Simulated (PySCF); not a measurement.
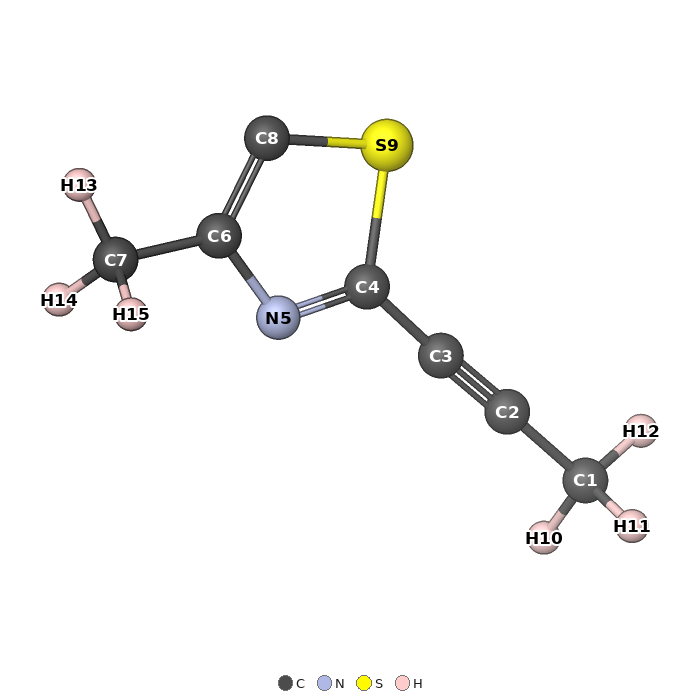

State: neutral, doublet. Computed geometry: GFN2-xTB optimisation. No frequency run is at hand to confirm it as a minimum. Method: UKS B3LYP, pcH-1 on C H N S, non-relativistic (PySCF 2.14.0).

Give the isotropic hyperfine couplings (Fermi-contact term alone) of C1, C2, C3, C4, N5, C6, C7, C8, S9, H10, H11, H12, H13, H14, H15.

```
atom  isotope  a_iso (MHz)
  C1      13C         −0.7
  C2      13C          1.9
  C3      13C          0.7
  C4      13C         63.3
  N5      14N         −1.8
  C6      13C         15.9
  C7      13C          4.5
  C8      13C        471.1
  S9      33S         52.8
 H10       1H          1.3
 H11       1H         −2.0
 H12       1H          6.0
 H13       1H         −0.7
 H14       1H         −6.2
 H15       1H         −6.1
```

Time and hardware: the PySCF run behind this (15 atoms in its input) needed 1.9 min of wall time on one thread of Arm Neoverse V1, with a peak memory of 0.98 GiB. The host was shared with other jobs, which can slow a run.
